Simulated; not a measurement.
**C2H8B2Ca: density, localisation and related maps**

```yaml
atoms:
  - { symbol: C, position_ang: [-0.3114, 0.2810, 0.3769] }
  - { symbol: C, position_ang: [1.1377, 0.1165, -0.0190] }
  - { symbol: B, position_ang: [0.2233, 0.8387, -1.1406] }
  - { symbol: B, position_ang: [-0.8752, 1.5874, 0.7919] }
  - { symbol: Ca, position_ang: [1.8423, 2.7048, -0.0826] }
  - { symbol: H, position_ang: [0.2664, 2.0338, -1.4070] }
  - { symbol: H, position_ang: [-0.1356, 0.2000, -2.0825] }
  - { symbol: H, position_ang: [-0.9513, -0.5934, 0.2867] }
  - { symbol: H, position_ang: [-2.0357, 1.8213, 0.9423] }
  - { symbol: H, position_ang: [-0.1396, 2.5495, 1.0412] }
  - { symbol: H, position_ang: [1.8706, 0.5148, 0.7075] }
  - { symbol: H, position_ang: [1.4588, -0.8903, -0.2787] }
  - { symbol: H, position_ang: [3.4165, 3.9466, -0.1288] }
```

Geometry: B3LYP/6-31G*.

Method: isolated molecule in a Gaussian basis; Kohn-Sham density functional theory, functional PBE0.

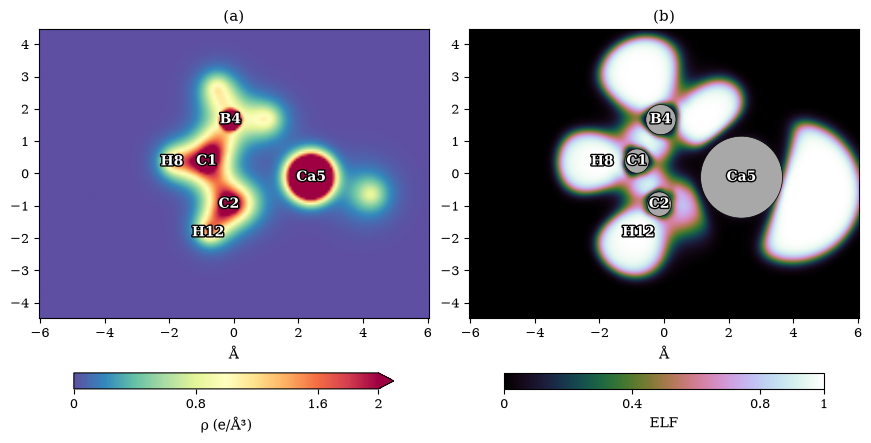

Figure 1. (a) electron density; (b) ELF on the plane of atoms C1, B4 and Ca5. Grey discs cover the atomic cores in the ELF map.

**Interpret the plot.**

The section cuts through C, B, Ca and H sites. C–B (1.48 Å): ρ at the midpoint is about 1.6 e/Å³; the ELF peaks at about 0.95 between the atoms; localised, covalent bonding. C–C (1.51 Å): ρ is about 1.6 e/Å³ halfway; the ELF peaks at about 0.90 between the atoms; a shared electron pair. C–Ca (2.68 Å): ρ at the midpoint is about 0.17 e/Å³; the ELF peaks at about 0.70 in the valence shell of C, 0.7 Å from its nucleus, and is about 0.10 at the midpoint. C–H (1.09 Å): the density is about 2 e/Å³ at the midpoint; the ELF climbs to about 1 towards the hydrogen, as it does in any bond to H (a covalent bond by its length).

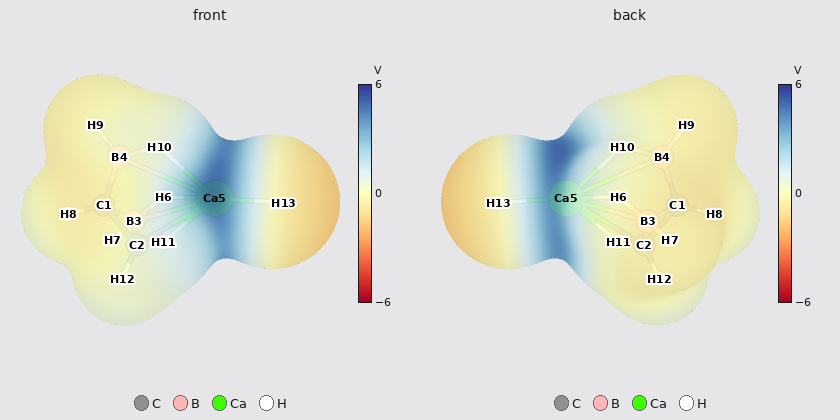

Figure 2. The molecular electrostatic potential painted on the density surface at 0.001 e/bohr³, seen from the front and from behind; red is negative and blue positive.

**Where is the surface potential most negative and most positive?**

The most negative region (about −1.5 V, or −35 kcal/mol for a unit charge) lies over H13, the most positive (about +5.0 V, or +115 kcal/mol for a unit charge) over Ca5.

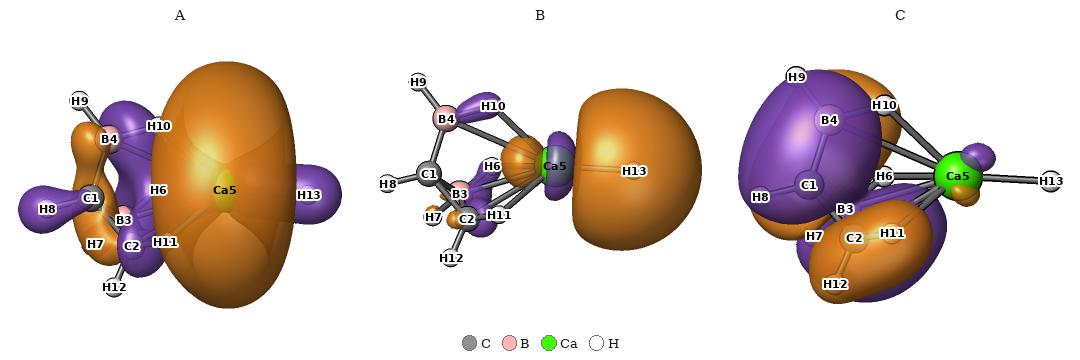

Figure 3. Three frontier orbitals at ±0.05 Å⁻³ᐟ² (orange and purple are the two phases), in no order.

**Which picture is the HOMO−1, the HOMO and the LUMO?**

C is the HOMO−1 (−7.23 eV). It lies mainly on C1 (about 30 %), B3 (about 25 %), B4 (about 15 %) and C2 (about 15 %). B is the HOMO (−6.42 eV). Its weight (Hirshfeld) is mainly on H13 (about 65 %) and Ca5 (about 35 %). A is the LUMO (−1.54 eV). Its weight (Hirshfeld) is mainly on Ca5 (about 70 %).

**What is the HOMO–LUMO gap?**

4.88 eV between the orbital energies.

Run time: the run behind this (13 atoms in its input) took 10 s of wall time on 2 threads of Arm Neoverse V2. The command was `dft run input.yaml --threads 2 --pin off --max-ram 4350MiB --events-out events.jsonl --progress --plain --runs-dir runs`. The host was shared, and the program was a development build.
